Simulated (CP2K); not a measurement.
# C2H8BNSi (SMILES [NH3+][BH2-]C#C[SiH3]): MNDO

Aim: the vertical ionisation energy of C2H8BNSi at MNDO, from 2 runs. 

Program for the calculation: CP2K 2026.2.

1 further run of the same task is left out (it didn't finish).

### 1 The system as given

C2H8BNSi: 13 atoms, total charge 0, spin state singlet. SMILES: `[NH3+][BH2-]C#C[SiH3]`. The coordinates come from a GFN2-xTB relaxation.

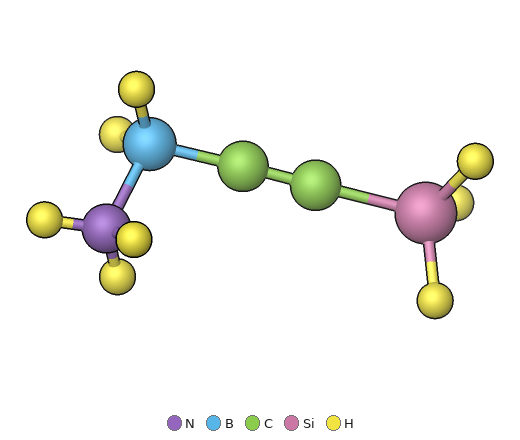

Viewed from a chosen angle; nitrogen purple, boron blue, carbon green, silicon pink, hydrogen yellow.

### 2 Energy and gradient at MNDO

File molecule.xyz:

```xyz
13

N     -0.919190     2.050870     0.602810
B      0.588900     1.389720     0.846420
C      0.502970    -0.007720     0.178180
C      0.412020    -1.093290    -0.353710
Si     0.282270    -2.743370    -1.148500
H     -0.963980     2.976370     1.014280
H     -1.603500     1.437690     1.032150
H     -1.082950     2.098490    -0.396970
H      0.734710     1.331300     2.028130
H      1.359000     2.118770     0.301650
H      1.339920    -2.915520    -2.152330
H      0.379720    -3.805850    -0.138990
H     -1.029890    -2.837470    -1.813130
```

File molecule.inp:

```
&GLOBAL
    PROJECT molecule
    RUN_TYPE ENERGY_FORCE
    PRINT_LEVEL MEDIUM
&END

&FORCE_EVAL
    METHOD Quickstep
    &DFT
        &QS
            METHOD MNDO
            EPS_DEFAULT 1.0E-10
            &SE
                &COULOMB
                    CUTOFF [angstrom] 50
                    RC_RANGE [angstrom] 0
                &END
                &EXCHANGE
                    CUTOFF [angstrom] 50
                    RC_RANGE [angstrom] 0
                &END
            &END
        &END
        ! no periodic images
        &POISSON
            PERIODIC NONE
            POISSON_SOLVER ANALYTIC
        &END
        &SCF
            SCF_GUESS ATOMIC
            EPS_SCF 1.0E-06
            MAX_SCF 40
            &OT
                MINIMIZER CG
                PRECONDITIONER FULL_ALL
            &END
            &OUTER_SCF
                EPS_SCF 1.0E-06
                MAX_SCF 5
            &END
        &END
        &PRINT
            &MOMENTS
                PERIODIC F
                REFERENCE COM
                MAX_MOMENT 1
            &END
            &MO_CUBES
                NLUMO 1
                NHOMO -1
                WRITE_CUBE F
            &END
            &HIRSHFELD OFF
            &END
        &END
    &END
    &SUBSYS
        &CELL
            ABC 11 14.8 12.2
            PERIODIC NONE
        &END
        &TOPOLOGY
            COORD_FILE_NAME molecule.xyz
            COORD_FILE_FORMAT XYZ
            &CENTER_COORDINATES
            &END
        &END
    &END
    ! extra output
    &PRINT
        &FORCES ON
        &END
    &END
&END
```

Run with:

```
$ OMP_NUM_THREADS=1 cp2k.psmp -i molecule.inp -o molecule.out
```

Standard output, shortened:

```text
CP2K| version string:                                       CP2K version 2026.2
[...]
 GLOBAL| Method name                                                        CP2K
[...]
 GLOBAL| Run type                                                   ENERGY_FORCE
[...]
                             - Atoms:                                         13
[...]
                             - Spherical basis functions:                     28
[...]
 Number of electrons:                                                         28
[...]
     1 OT CG       0.15E+00    0.0     0.38279618       -20.4434592009 -2.04E+01
[...]
     6 OT CG       0.36E+00    0.0     0.00000062       -26.9738977933 -4.19E-10
  *** SCF run converged in     6 steps ***
  Core-core repulsion energy [eV]:                           1774.75341061674339
  Core Hamiltonian energy [eV]:                             -1089.97144667514772
  Two-electron integral energy [eV]:                        -2837.55810180579783
  Electronic energy [eV]:                                   -2508.75049757804663
  Total energy [eV]:                                         -733.99708696130335
  Atomic reference energy [eV]:                               734.35371316923693
  Heat of formation [kcal/mol]:                                 8.22399637774884
[...]
 SE_DIPOLE| Moment [Debye]          4.99382243      -3.52607921       0.19235226
 SE_DIPOLE| Derivative [a.u.]       0.00000000       0.00000000       0.00000000
 *** WARNING in qs_scf_post_se.F:140 :: Printing of MO cube files not ***
 *** implemented for Semi-Empirical method.                           ***
 ENERGY| Total FORCE_EVAL ( QS ) energy [hartree]            -26.973897793336818
 FORCES| Atomic forces [hartree/bohr]
 FORCES|   Atom     x               y               z               |f|
 FORCES|      1  3.62895875E-02 -1.64661518E-02  5.54515762E-03   4.02345261E-02
 FORCES|      2 -1.81851003E-02 -1.45903490E-02 -1.31269906E-02   2.67561963E-02
 FORCES|      3  1.14377814E-03  1.51034701E-02  6.83254424E-03   1.66164586E-02
 FORCES|      4 -2.25200745E-03 -4.59936488E-02 -2.11350114E-02   5.06673068E-02
 FORCES|      5  1.10538232E-03  2.91211874E-02  1.34294151E-02   3.20876084E-02
 FORCES|      6 -4.41297032E-03 -2.36279789E-03 -2.68968814E-03   5.68256484E-03
 FORCES|      7 -4.63134939E-03  6.80539555E-03 -1.58448696E-03   8.38292340E-03
 FORCES|      8 -6.26321640E-03  4.66948628E-03  2.94120643E-03   8.34761505E-03
 FORCES|      9 -9.92533172E-04  1.59713503E-03 -7.58707204E-03   7.81662488E-03
 FORCES|     10 -5.32942994E-03 -3.87529625E-03  4.30791651E-03   7.87266722E-03
 FORCES|     11 -2.31524937E-02  2.76396101E-03  2.15802942E-02   3.17708442E-02
 FORCES|     12 -2.08630639E-03  2.23002789E-02 -2.25708733E-02   3.17977898E-02
 FORCES|     13  2.87666591E-02  9.27329586E-04  1.40575883E-02   3.20311786E-02
[...]
```

It took 0.85 s on 1 thread of Arm Neoverse V1, shared host.

### 3 The doublet cation at the same level

molecule.xyz is that of step 2.

File job.inp:

```
&GLOBAL
    PROJECT_NAME job
    RUN_TYPE ENERGY_FORCE
    PRINT_LEVEL MEDIUM
&END GLOBAL
&FORCE_EVAL
    METHOD Quickstep
    &DFT
        CHARGE 1
        MULTIPLICITY 2
        LSD T
        &QS
            METHOD MNDO
            EPS_DEFAULT 1.0E-10
            &SE
                &COULOMB
                    CUTOFF [angstrom] 50
                    RC_RANGE [angstrom] 0
                &END COULOMB
                &EXCHANGE
                    CUTOFF [angstrom] 50
                    RC_RANGE [angstrom] 0
                &END EXCHANGE
            &END SE
        &END QS
        &POISSON
            PERIODIC NONE
            POISSON_SOLVER ANALYTIC
        &END POISSON
        &SCF
            SCF_GUESS ATOMIC
            EPS_SCF 1.0E-06
            MAX_SCF 30
            &OT
                MINIMIZER DIIS
                PRECONDITIONER FULL_ALL
            &END OT
            &OUTER_SCF
                EPS_SCF 1.0E-06
                MAX_SCF 8
            &END OUTER_SCF
        &END SCF
        &PRINT
            &MOMENTS
                PERIODIC F
                REFERENCE COM
                MAX_MOMENT 1
            &END MOMENTS
            &MO_CUBES
                NLUMO 5
                NHOMO -1
                WRITE_CUBE F
            &END MO_CUBES
            &HIRSHFELD OFF
            &END HIRSHFELD
        &END PRINT
    &END DFT
    &SUBSYS
        &CELL
            ABC 11 14.8 12.2
            PERIODIC NONE
        &END CELL
        &TOPOLOGY
            COORD_FILE_NAME molecule.xyz
            COORD_FILE_FORMAT XYZ
            &CENTER_COORDINATES
            &END CENTER_COORDINATES
        &END TOPOLOGY
    &END SUBSYS
    &PRINT
        &FORCES ON
        &END FORCES
    &END PRINT
&END FORCE_EVAL
```

Run with:

```
$ OMP_NUM_THREADS=1 cp2k.psmp -i job.inp -o job.out
```

Standard output, shortened:

```text
CP2K| version string:                                       CP2K version 2026.2
[...]
 GLOBAL| Method name                                                        CP2K
[...]
 GLOBAL| Run type                                                   ENERGY_FORCE
[...]
                             - Atoms:                                         13
[...]
                             - Spherical basis functions:                     28
[...]
 Number of electrons:                                                         14
[...]
     1 OT DIIS     0.15E+00    0.0     0.20250285       -20.0206563103 -2.00E+01
[...]
    13 OT DIIS     0.15E+00    0.0     0.00000087       -26.6375007228 -1.68E-09
  *** SCF run converged in    13 steps ***
  Core-core repulsion energy [eV]:                           1774.75341061674339
  Core Hamiltonian energy [eV]:                             -1063.28894620888741
  Two-electron integral energy [eV]:                        -2872.61544311301031
  Electronic energy [eV]:                                   -2499.59666776539279
  Total energy [eV]:                                         -724.84325714864917
  Atomic reference energy [eV]:                               734.35371316923693
  Heat of formation [kcal/mol]:                               219.31634334232933
[...]
 SE_DIPOLE| Moment [Debye]          3.40111990      -4.02334264      -0.63118478
 SE_DIPOLE| Derivative [a.u.]       0.00000000       0.00000000       0.00000000
 *** WARNING in qs_scf_post_se.F:140 :: Printing of MO cube files not ***
 *** implemented for Semi-Empirical method.                           ***
 ENERGY| Total FORCE_EVAL ( QS ) energy [hartree]            -26.637500723147468
[...]
```

It took 1.5 s on 1 thread of Arm Neoverse V1, shared host.

### 4 Summary of results

Level: MNDO.

```
                                                   quantity           value
                             singlet C2H8BNSi: total energy    -26.97390 Eh
                            singlet C2H8BNSi: dipole moment          6.12 D
singlet C2H8BNSi: heat of formation at this unrelaxed shape    8.2 kcal/mol
                 singlet C2H8BNSi: largest force on an atom      2.605 eV/Å
                               doublet cation: total energy    -26.63750 Eh
  doublet cation: heat of formation at this unrelaxed shape  219.3 kcal/mol
                   doublet cation: largest force on an atom      8.030 eV/Å
         vertical ionisation energy (to the doublet cation)        9.154 eV
```

What this shows: The vertical ionisation energy comes to 9.15 eV (883 kJ/mol). The largest force (singlet C2H8BNSi) is 2.61 eV/Å: the shape isn't a stationary point for this species at this level.
